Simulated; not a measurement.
# K2GeP2: one candidate structure, part 2 of 4

Where does K2GeP2 go from the start given, Tb2InGe2 type (P4/mbm, No. 127)?

DFT PBE, scalar-relativistic, plane waves, PAW. The steps go on from the part before.

### Step 3. Coarse relaxation

input.yaml reads:

```yaml
crystal:
  lattice:
    - [7.5530580288, 0.0, 0.0]
    - [0.0, 7.5530580288, 0.0]
    - [0.0, 0.0, 4.3336186359]
  atoms:
    - { symbol: K, position: [0.17836, 0.67836, 0.5] }
    - { symbol: K, position: [0.32164, 0.17836, 0.5] }
    - { symbol: K, position: [0.82164, 0.32164, 0.5] }
    - { symbol: K, position: [0.67836, 0.82164, 0.5] }
    - { symbol: Ge, position: [0.0, 0.0, 0.0] }
    - { symbol: Ge, position: [0.5, 0.5, 0.0] }
    - { symbol: P, position: [0.37868, 0.87868, 0.0] }
    - { symbol: P, position: [0.12132, 0.37868, 0.0] }
    - { symbol: P, position: [0.62132, 0.12132, 0.0] }
    - { symbol: P, position: [0.87868, 0.62132, 0.0] }
basis:
  ecutwfc: 420
kpoints:
  mp_grid: { grid: [2, 2, 4] }
hamiltonian:
  xc: pbe
scf:
  occupations: { method: gaussian, width: 0.1 }
  lower_state_search: "off"
output:
  forces: true
  stress: true
  eigenvalues: true
relax:
  adjacent_minimum: "off"
  f_tol: 0.04
  max_steps: 70
  cell: { stress_tol: 0.4 }
```

Started as:

```
$ dft run input.yaml --threads 1 --pin off --max-ram 2560MiB --backend cpu --events-out ev --progress --plain --runs-dir out
```

The log of the run:

```text
Warning: RAYON_NUM_THREADS=1 ignored (pool sized by the plan → 1); use --threads N
Engine: dft, aarch64-unknown-linux-gnu
Pseudopotentials: kind: paw
Pseudopotential: K, paw, valence charge 9, recommended cutoff 420 eV (normal), K.paw
Pseudopotential: Ge, paw, valence charge 14, recommended cutoff 420 eV (normal), Ge.paw
Pseudopotential: P, paw, valence charge 5, recommended cutoff 420 eV (normal), P.paw
Functional definition: PBE
  parameter kappa = 0.804
  parameter beta = 0.06672455060314922
  exchange = pbe_x(kappa = kappa, mu = beta*pi^2/3)
  correlation = pbe_c(beta = beta)
Crystal: 10 atoms, lattice volume = 247.227 Å³
Basis set: ecut = 420 eV, 4839 PW (Γ), exchange–correlation on 108×108×60 points (8 copies of the dense FFT grid, shifted against one another)
Bands: 52, of which v1, the nominal top of the filled ones, is band 42 counted from 1 (41 counted from 0)
Symmetry: 16 space group operations
Space group: P4/mbm (ITA 127), of the structure as read, at distance tolerance 6.3e-5 Å
k-points: 9 of 16
Non-local potential: K, projectors of the file, l = 0: 3, l = 1: 2, l = 2: 2
Non-local potential: Ge, projectors of the file, l = 0: 2, l = 1: 2, l = 2: 3, l = 3: 1
Non-local potential: P, projectors of the file, l = 0: 2, l = 1: 2, l = 2: 2
PAW form: soft (Blöchl's): semilocal exchange-correlation on the pseudo side does not see the compensation charge
PAW one-centre angular grid: K, 110 points (default); XC on 64 Gauss nodes
PAW one-centre angular grid: Ge, 590 points (default); XC on 64 Gauss nodes
PAW one-centre angular grid: P, 110 points (default); XC on 64 Gauss nodes
Initial density: superposition of atomic densities (neutral atoms: chi_scale 0, normalization atom), corrected by the library's trained network
Initial wavefunctions: pseudopotential atomic-orbital guess
Functional: x = pbe(κ = 0.804, μ = 0.2195149727645171), c = pbe(β = 0.06672455060314922)
SCF iter   1: F=—  HF=-17763.019855 eV  |F-HF|=—  |Δ(HF+E_count)|=         —  Δρ=1.99e-3  dr2=1.58e-2  ethr=1.77e-3  ⟨swp⟩=11.9  Hψ=2202  notcnv=0
preconditioner: auto → Kerker (q_TF=auto, 2.279 Å⁻¹)  [metal: Δε(μ)=0.041 eV  Ē_g=10.582 eV  σ=0.100 eV  W_gap=0.23  n_scr=46 (ndim 8)  ℏωp=17.7 eV  f_vac=0.000  D(μ)=5.79/eV (n_scr^D=38)]
SCF iter   2: F=—  HF=-17763.012847 eV  |F-HF|=—  |Δ(HF+E_count)|=   7.01e-3  Δρ=1.13e-3  dr2=5.24e-3  ethr=1.88e-5  ⟨swp⟩=2.4  Hψ=755  notcnv=0
SCF iter   3: F=—  HF=-17763.012742 eV  |F-HF|=—  |Δ(HF+E_count)|=   1.05e-4  Δρ=2.85e-4  dr2=2.47e-4  ethr=6.24e-6  ⟨swp⟩=2.8  Hψ=745  notcnv=0
SCF iter   4: F=—  HF=-17763.012654 eV  |F-HF|=—  |Δ(HF+E_count)|=   8.74e-5  Δρ=1.58e-4  dr2=9.33e-5  ethr=2.94e-7  ⟨swp⟩=2.0  Hψ=758  notcnv=0
SCF iter   5: F=—  HF=-17763.012834 eV  |F-HF|=—  |Δ(HF+E_count)|=   1.80e-4  Δρ=5.27e-5  dr2=9.99e-6  ethr=1.11e-7  ⟨swp⟩=2.0  Hψ=666  notcnv=0
SCF iter   6: F=—  HF=-17763.012834 eV  |F-HF|=—  |Δ(HF+E_count)|=   4.58e-7  Δρ=2.49e-5  dr2=2.23e-6  ethr=1.19e-8  ⟨swp⟩=2.7  Hψ=765  notcnv=0
SCF iter   7: F=—  HF=-17763.012835 eV  |F-HF|=—  |Δ(HF+E_count)|=   4.28e-7  Δρ=6.09e-6  dr2=1.75e-7  ethr=2.65e-9  ⟨swp⟩=2.0  Hψ=767  notcnv=0
SCF iter   8: F=-17763.012835 eV  HF=-17763.012835 eV  |F-HF|=3.91e-9  |Δ(HF+E_count)|=   6.30e-8  Δρ=2.45e-6  dr2=1.65e-8  ethr=1.19e-10  ⟨swp⟩=10.4  Hψ=1886  notcnv=0
SCF 1 converged in 8 iterations: F = -17763.012835 eV  dr2 = 1.65e-8
relax step   1: F+E_penalty+E_count = -17763.01283497 eV  Δ(F+E_penalty+E_count) = +0.000e0 eV  max|allowed force component| = 1.114e0 eV/Å  Δτ_max = 0.0000 Å  P = +0.518 GPa  Ω = 247.227 Å³  (8 SCF iters, dr2 threshold 1.00e-7 eV, accepted)
Crystal: 10 atoms, lattice volume = 250.594 Å³
Basis set: ecut = 420 eV, 4879 PW (Γ), exchange–correlation on 108×108×60 points (8 copies of the dense FFT grid, shifted against one another)
Initial density: handed on by an earlier stage of this run
Initial wavefunctions: those handed on with the density
iter 1 solved again at ethr=1.03e-4 eV; its pass at ethr=3.10e-3 eV (dr2=8.63e-2 eV) is discarded
SCF iter   1: F=—  HF=-17764.354474 eV  |F-HF|=—  |Δ(HF+E_count)|=         —  Δρ=4.07e-3  dr2=8.68e-2  ethr=1.03e-4  ⟨swp⟩=1.9  Hψ=2443  notcnv=0
preconditioner: auto → Kerker (q_TF=auto, 2.274 Å⁻¹)  [metal: Δε(μ)=0.069 eV  Ē_g=10.812 eV  σ=0.100 eV  W_gap=0.37  n_scr=46 (ndim 8)  ℏωp=17.6 eV  f_vac=0.000  D(μ)=3.67/eV (n_scr^D=18)]
SCF iter   2: F=—  HF=-17764.341999 eV  |F-HF|=—  |Δ(HF+E_count)|=   1.25e-2  Δρ=2.31e-3  dr2=2.77e-2  ethr=1.03e-4  ⟨swp⟩=1.0  Hψ=468  notcnv=0
SCF iter   3: F=—  HF=-17764.336296 eV  |F-HF|=—  |Δ(HF+E_count)|=   5.70e-3  Δρ=6.26e-4  dr2=2.49e-3  ethr=3.30e-5  ⟨swp⟩=2.3  Hψ=662  notcnv=0
SCF iter   4: F=—  HF=-17764.335826 eV  |F-HF|=—  |Δ(HF+E_count)|=   4.70e-4  Δρ=3.24e-4  dr2=5.29e-4  ethr=2.97e-6  ⟨swp⟩=2.0  Hψ=803  notcnv=0
SCF iter   5: F=—  HF=-17764.335862 eV  |F-HF|=—  |Δ(HF+E_count)|=   3.64e-5  Δρ=1.39e-4  dr2=9.73e-5  ethr=6.30e-7  ⟨swp⟩=2.0  Hψ=814  notcnv=0
SCF iter   6: F=—  HF=-17764.335877 eV  |F-HF|=—  |Δ(HF+E_count)|=   1.45e-5  Δρ=3.82e-5  dr2=5.67e-6  ethr=1.16e-7  ⟨swp⟩=2.0  Hψ=814  notcnv=0
SCF iter   7: F=-17764.335880 eV  HF=-17764.335879 eV  |F-HF|=1.48e-7  |Δ(HF+E_count)|=   2.61e-6  Δρ=9.64e-6  dr2=3.94e-7  ethr=1.19e-9  ⟨swp⟩=9.3  Hψ=2089  notcnv=0
SCF 2 converged in 7 iterations: F = -17764.335880 eV  dr2 = 3.94e-7
relax step   2: F+E_penalty+E_count = -17764.33587952 eV  Δ(F+E_penalty+E_count) = -1.323e0 eV  max|allowed force component| = 7.732e-1 eV/Å  Δτ_max = 0.0892 Å  P = +0.055 GPa  Ω = 250.594 Å³  energy of the carried Pulay correction = -2.316e-4 eV  (7 SCF iters, dr2 threshold 1.00e-6 eV, accepted)
Crystal: 10 atoms, lattice volume = 248.424 Å³
Basis set: ecut = 420 eV, 4815 PW (Γ), exchange–correlation on 108×108×60 points (8 copies of the dense FFT grid, shifted against one another)
iter 1 solved again at ethr=4.85e-4 eV; its pass at ethr=3.10e-3 eV (dr2=4.08e-1 eV) is discarded
SCF iter   1: F=—  HF=-17765.244067 eV  |F-HF|=—  |Δ(HF+E_count)|=         —  Δρ=8.88e-3  dr2=4.07e-1  ethr=4.85e-4  ⟨swp⟩=1.7  Hψ=2521  notcnv=0
preconditioner: auto → Resta (q_TF=auto, 2.277 Å⁻¹)  ε∞=3.5  [insulator: Δε(μ)=0.153 eV  Ē_g=11.241 eV  σ=0.100 eV  W_gap=0.62  n_scr=46 (ndim 8)  ℏωp=17.6 eV  f_vac=0.000  D(μ)=3.00/eV (n_scr^D=10)  ε∞_Penn≈3.5]
SCF iter   2: F=—  HF=-17765.157521 eV  |F-HF|=—  |Δ(HF+E_count)|=   8.65e-2  Δρ=3.43e-3  dr2=5.53e-2  ethr=4.84e-4  ⟨swp⟩=2.1  Hψ=547  notcnv=0
SCF iter   3: F=—  HF=-17765.143918 eV  |F-HF|=—  |Δ(HF+E_count)|=   1.36e-2  Δρ=7.37e-4  dr2=1.63e-3  ethr=6.58e-5  ⟨swp⟩=2.0  Hψ=609  notcnv=0
SCF iter   4: F=—  HF=-17765.143966 eV  |F-HF|=—  |Δ(HF+E_count)|=   4.84e-5  Δρ=2.94e-4  dr2=2.67e-4  ethr=1.94e-6  ⟨swp⟩=2.1  Hψ=818  notcnv=0
SCF iter   5: F=—  HF=-17765.144120 eV  |F-HF|=—  |Δ(HF+E_count)|=   1.54e-4  Δρ=9.38e-5  dr2=4.14e-5  ethr=3.18e-7  ⟨swp⟩=2.0  Hψ=824  notcnv=0
SCF iter   6: F=—  HF=-17765.144138 eV  |F-HF|=—  |Δ(HF+E_count)|=   1.74e-5  Δρ=3.78e-5  dr2=5.64e-6  ethr=4.93e-8  ⟨swp⟩=2.0  Hψ=734  notcnv=0
SCF iter   7: F=-17765.144137 eV  HF=-17765.144137 eV  |F-HF|=1.17e-8  |Δ(HF+E_count)|=   5.63e-7  Δρ=6.45e-6  dr2=1.25e-7  ethr=1.19e-9  ⟨swp⟩=10.6  Hψ=2168  notcnv=0
SCF 3 converged in 7 iterations: F = -17765.144137 eV  dr2 = 1.25e-7
relax step   3: F+E_penalty+E_count = -17765.14413700 eV  Δ(F+E_penalty+E_count) = -8.083e-1 eV  max|allowed force component| = 6.659e-1 eV/Å  Δτ_max = 0.1111 Å  P = +1.871 GPa  Ω = 248.424 Å³  energy of the carried Pulay correction = -8.273e-5 eV  (7 SCF iters, dr2 threshold 1.00e-6 eV, accepted)
[... 11 lines left out ...]
relax step   4: F+E_penalty+E_count = -17765.59300142 eV  Δ(F+E_penalty+E_count) = -4.489e-1 eV  max|allowed force component| = 1.458e-2 eV/Å  Δτ_max = 0.0627 Å  P = +0.006 GPa  Ω = 252.885 Å³  energy of the carried Pulay correction = -3.875e-4 eV  (6 SCF iters, dr2 threshold 1.00e-6 eV, accepted)
[... 11 lines left out ...]
relax step   5: F+E_penalty+E_count = -17765.77292294 eV  Δ(F+E_penalty+E_count) = -1.799e-1 eV  max|allowed force component| = 8.599e-2 eV/Å  Δτ_max = 0.0272 Å  P = +0.399 GPa  Ω = 248.644 Å³  energy of the carried Pulay correction = -9.787e-5 eV  (6 SCF iters, dr2 threshold 1.00e-6 eV, accepted)
[... 10 lines left out ...]
relax step   6: F+E_penalty+E_count = -17765.77680422 eV  Δ(F+E_penalty+E_count) = -3.881e-3 eV  max|allowed force component| = 3.330e-3 eV/Å  Δτ_max = 0.0118 Å  P = +0.054 GPa  Ω = 250.280 Å³  energy of the carried Pulay correction = -2.102e-4 eV  (5 SCF iters, dr2 threshold 4.91e-7 eV, accepted)
[... 13 lines left out ...]
relax step   7: F+E_penalty+E_count = -17765.82785630 eV  Δ(F+E_penalty+E_count) = -5.105e-2 eV  max|allowed force component| = 3.265e-3 eV/Å  Δτ_max = 0.0000 Å  P = +0.352 GPa  Ω = 250.280 Å³  stress off target by 8.93e-1 GPa  SCF on the basis re-selected at this cell (its energy is not comparable with the rows above)  (8 SCF iters)
[... 11 lines left out ...]
relax step   8: F+E_penalty+E_count = -17765.83528738 eV  Δ(F+E_penalty+E_count) = -7.431e-3 eV  max|allowed force component| = 9.237e-3 eV/Å  Δτ_max = 0.0055 Å  P = +0.103 GPa  Ω = 252.077 Å³  energy of the carried Pulay correction = -1.454e-4 eV  (5 SCF iters, dr2 threshold 1.00e-6 eV, accepted)
iter 1 solved again at ethr=7.73e-8 eV; its pass at ethr=3.10e-3 eV (dr2=6.50e-5 eV) is discarded
SCF iter   1: F=—  HF=-17765.833407 eV  |F-HF|=—  |Δ(HF+E_count)|=         —  Δρ=1.82e-4  dr2=2.16e-6  ethr=7.73e-8  ⟨swp⟩=4.9  Hψ=3633  notcnv=0
preconditioner: auto → Resta (q_TF=auto, 2.272 Å⁻¹)  ε∞=3.3  [insulator: Δε(μ)=0.157 eV  Ē_g=11.512 eV  σ=0.100 eV  W_gap=0.67  n_scr=46 (ndim 8)  ℏωp=17.5 eV  f_vac=0.000  D(μ)=2.74/eV (n_scr^D=10)  ε∞_Penn≈3.3]
SCF iter   2: F=—  HF=-17765.834982 eV  |F-HF|=—  |Δ(HF+E_count)|=   1.57e-3  Δρ=9.17e-5  dr2=5.44e-7  ethr=2.57e-9  ⟨swp⟩=2.3  Hψ=729  notcnv=0
SCF iter   3: F=—  HF=-17765.835434 eV  |F-HF|=—  |Δ(HF+E_count)|=   4.52e-4  Δρ=6.29e-6  dr2=1.69e-8  ethr=6.47e-10  ⟨swp⟩=2.0  Hψ=720  notcnv=0
SCF iter   4: F=-17765.835436 eV  HF=-17765.835436 eV  |F-HF|=2.38e-8  |Δ(HF+E_count)|=   1.89e-6  Δρ=9.95e-7  dr2=2.16e-9  ethr=7.62e-12  ⟨swp⟩=11.4  Hψ=2032  notcnv=0
SCF 9 converged in 4 iterations: F = -17765.835436 eV  dr2 = 2.16e-9
relax step   9: F+E_penalty+E_count = -17765.83543601 eV  Δ(F+E_penalty+E_count) = -1.486e-4 eV  max|allowed force component| = 9.252e-3 eV/Å  Δτ_max = 0.0000 Å  P = +0.103 GPa  Ω = 252.077 Å³  stress off target by 1.81e-1 GPa  SCF on the basis re-selected at this cell (its energy is not comparable with the rows above)  (4 SCF iters)
basis re-selected at this cell: Δ(F+E_penalty+E_count) = -1.486e-4 eV, ΔP = -0.000 GPa vs the last step (what re-selecting the basis moved, of the pressure what is left beyond the Pulay correction that the steps carried, after the strain that the cell walked since its last selection, with what the two solves' SCF thresholds leave and, on support functions, any second-order correction that the steps lacked; it is no measure of the basis error at this ecutwfc). This SCF's stress stands 1.81e-1 GPa from its target on what of the cell is left free (relax.cell.stress_tol is 4.00e-1 GPa) and its largest allowed force component is 9.25e-3 eV/Å (relax.f_tol is 4.00e-2 eV/Å): within both
SCF converged after 4 iterations
Free energy (F): -17765.835436 eV
Harris-Foulkes:  -17765.835436 eV  (|F-HF|=2.38e-8)
Internal energy: -17765.821752 eV  (E = F + TS)
E sigma→0 (E₀):  -17765.828594 eV
Entropy (-TS):   -0.013684 eV (-1.368 meV/atom)
Fermi energy:    6.467919 eV
--- Per-component energies (eV) ---
  E_band       = -688.506691
  E_kinetic    = 1513.853040
  E_local      = -7663.639897  (includes V_loc(G=0)·N_el)
  E_nonlocal   = 1015.067330
  E_hartree    = 3115.619410
  E_xc         = -935.931834
  E_vxc        = -1029.121823  (∫ρ·V_xc dr)
  E_paw        = -9435.876056  (= ΣΔE_a)
  E_vpaw       = -755.906114  (= ΣTr[D̂ρ^β])
  E_aug_tail   = 0.000627  (compensation charges beyond the density's cutoff)
  E_ewald      = -5374.914373
  E_smearing   = -0.013684  (= −TS)
  E_closure    = 0.000000  (closes the sum)
  Σ components = -17765.835436   (vs F -17765.835436, Δ=0.00e0)
--- Forces (eV/Å), atoms counted from 1 ---
  atom   1  K      0.00225589     0.00225589     0.00000000
  atom   2  K     -0.00225589     0.00225589     0.00000000
  atom   3  K     -0.00225589    -0.00225589     0.00000000
  atom   4  K      0.00225589    -0.00225589     0.00000000
  atom   5  Ge     0.00000000     0.00000000     0.00000000
  atom   6  Ge     0.00000000     0.00000000     0.00000000
  atom   7  P      0.00925206     0.00925206     0.00000000
  atom   8  P     -0.00925206     0.00925206     0.00000000
  atom   9  P     -0.00925206    -0.00925206     0.00000000
  atom  10  P      0.00925206    -0.00925206     0.00000000
  max |Σ_I F_I| component: 1.04e-17 eV/Å
--- Stress (GPa, compression-positive) ---
        0.063886       0.000000       0.000000
        0.000000       0.063886       0.000000
        0.000000       0.000000       0.180865
  P = ⅓ Tr σ = 0.1029 GPa (1.029 kbar)
--- Band table (eV; the first three rows and the last of 9) ---
  k-point 0: bands = ["-24.3640", "-24.3036", "-24.3036", "-24.2848", "-17.9680", "-17.9666", "-17.9634", "-17.9629", "-17.9098", "-17.9098", "-17.9096", "-17.9096", "-17.8942", "-17.8937", "-8.3166", "-8.1189", "-8.0712", "-8.0712", "-7.8570", "-7.8427", "-7.7380", "-7.7380", "-7.7100", "-7.6813", "-7.6700", "-7.6700", "-5.6290", "-4.7754", "-1.8377", "-1.8377", "-1.5707", "-0.9496", "2.5276", "2.5276", "3.2018", "3.6276", "3.7814", "5.1399", "6.0350", "6.0691", "6.0691", "6.7975", "7.2740", "7.3313", "7.9984", "7.9984", "8.6668", "9.4029", "9.4029", "10.1202", "10.1202", "10.1607"]
  k-point 1: bands = ["-24.3637", "-24.3034", "-24.3034", "-24.2846", "-17.9680", "-17.9666", "-17.9634", "-17.9628", "-17.9098", "-17.9098", "-17.9097", "-17.9097", "-17.8942", "-17.8936", "-8.2921", "-8.1117", "-8.0651", "-8.0651", "-7.9659", "-7.8365", "-7.7577", "-7.7577", "-7.7316", "-7.6808", "-7.6692", "-7.6692", "-5.4325", "-4.8192", "-1.8159", "-1.8159", "-1.6022", "-0.9258", "2.5954", "2.5954", "3.0047", "3.2596", "3.9204", "5.1500", "5.8658", "5.8982", "5.8982", "6.5832", "6.8281", "8.0495", "8.0495", "8.6451", "8.7509", "9.3281", "9.3281", "10.1571", "10.1571", "10.6015"]
  k-point 2: bands = ["-24.3633", "-24.3032", "-24.3032", "-24.2843", "-17.9680", "-17.9666", "-17.9634", "-17.9628", "-17.9098", "-17.9098", "-17.9096", "-17.9096", "-17.8941", "-17.8935", "-8.2663", "-8.1046", "-8.0596", "-8.0589", "-8.0589", "-7.8329", "-7.7774", "-7.7774", "-7.7542", "-7.6804", "-7.6684", "-7.6684", "-5.2436", "-4.8633", "-1.7957", "-1.7957", "-1.6337", "-0.8977", "2.5084", "2.6795", "2.6795", "3.3519", "4.0218", "5.1744", "5.7048", "5.7048", "5.7313", "6.1858", "6.8596", "8.0959", "8.0959", "8.7397", "9.2731", "9.2731", "10.0065", "10.1016", "10.1016", "11.1662"]
  k-point 8: bands = ["-24.3235", "-24.3235", "-24.3038", "-24.3038", "-17.9672", "-17.9672", "-17.9631", "-17.9631", "-17.9097", "-17.9097", "-17.9097", "-17.9097", "-17.8938", "-17.8938", "-8.0540", "-8.0540", "-8.0130", "-8.0130", "-7.8902", "-7.8902", "-7.8764", "-7.8764", "-7.7908", "-7.7908", "-7.7404", "-7.7404", "-4.9737", "-4.9737", "-2.8694", "-2.8694", "0.4723", "0.4723", "2.6771", "2.6771", "3.4598", "3.4598", "3.9513", "3.9513", "4.5848", "4.5848", "4.9966", "4.9966", "6.9676", "6.9676", "9.2648", "9.2648", "9.6810", "9.6810", "10.6736", "10.6736", "11.4353", "11.4353"]
--- Relaxed structure (7 steps of the walk, 7 accepted, 2 SCFs on fresh bases) ---
  F+E_penalty+E_count = -17765.83543601 eV   max|allowed force component| = 9.252e-3 eV/Å   (the final SCF, on the basis selected at the relaxed cell)
  cell:  # Å, volume = 252.0767 Å³
    - [6.937056723312458, 3.7083824064513945e-33, 0.0]
    - [1.8541912032256973e-33, 6.937056723312458, 0.0]
    - [0.0, 0.0, 5.238202537506562]
  atoms:
    - { symbol: K, position: [0.18301792102928574, 0.6830179210292856, 0.5] }
    - { symbol: K, position: [0.31698207897071434, 0.18301792102928574, 0.5] }
    - { symbol: K, position: [0.8169820789707143, 0.31698207897071434, 0.5] }
    - { symbol: K, position: [0.6830179210292856, 0.8169820789707143, 0.5] }
    - { symbol: Ge, position: [-9.761046115082941e-19, 2.0096271413406108e-20, 0.0] }
    - { symbol: Ge, position: [0.5, 0.5, 0.0] }
    - { symbol: P, position: [0.38831160355380845, 0.8883116035538083, 0.0] }
    - { symbol: P, position: [0.11168839644619162, 0.38831160355380845, 0.0] }
    - { symbol: P, position: [0.6116883964461916, 0.11168839644619162, 0.0] }
    - { symbol: P, position: [0.8883116035538083, 0.6116883964461916, 0.0] }
```

Wall time 91 s (1 thread of Arm Neoverse V1, shared host); peak memory 0.49 GiB.

The steps of the relaxation:

```csv
step,energy from step 1 (eV/cell),largest force component (eV/Å),pressure (GPa),volume (Å³)
1,0.0000,1.1143,0.52,247.23
2,-1.3230,0.7732,0.05,250.59
3,-2.1313,0.6659,1.87,248.42
4,-2.5802,0.0146,0.01,252.89
5,-2.7601,0.0860,0.40,248.64
6,-2.7640,0.0033,0.05,250.28
7,-2.8150,0.0033,0.35,250.28
8,-2.8225,0.0092,0.10,252.08
9,-2.8226,0.0093,0.10,252.08
```

Step 1 is the start. Steps 7, 9 each repeat the geometry before them on a plane-wave basis chosen anew, so the energy can jump there without any move.

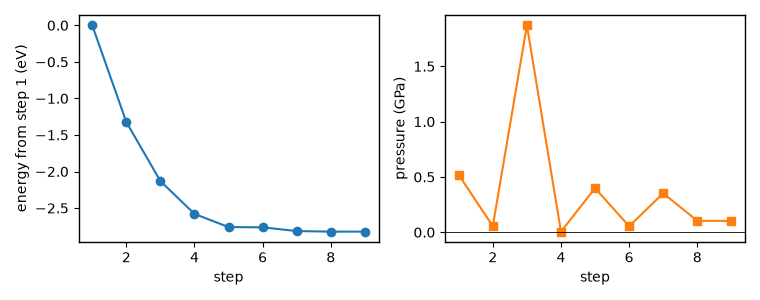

Energy and pressure along the relaxation.

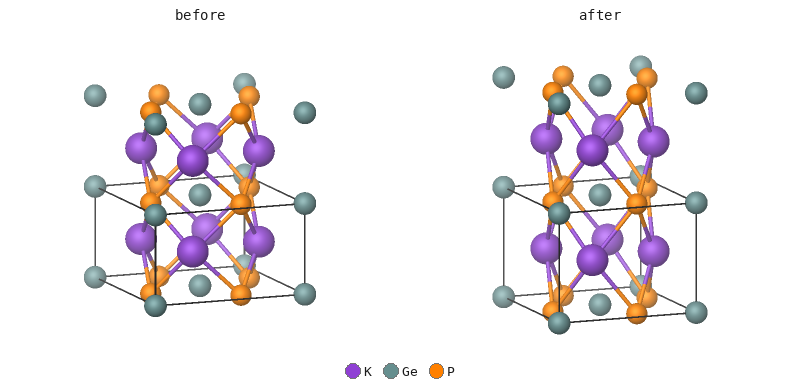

Before and after, at one scale.

|  | before | after | change |
| --- | --- | --- | --- |
| a (Å) | 7.553 | 6.937 | -8.2 % |
| b (Å) | 7.553 | 6.937 | -8.2 % |
| c (Å) | 4.334 | 5.238 | +20.9 % |
| volume (Å³/atom) | 24.72 | 25.21 | +2.0 % |
| shortest distance (Å) | 2.592 | 2.191 | -15.4 % |
| space group (0.01 Å) | P4/mbm | P4/mbm | same |

The run keeps the 16 symmetry operations of the start, so it could not have lowered the symmetry.

[end of part 2 of 4]
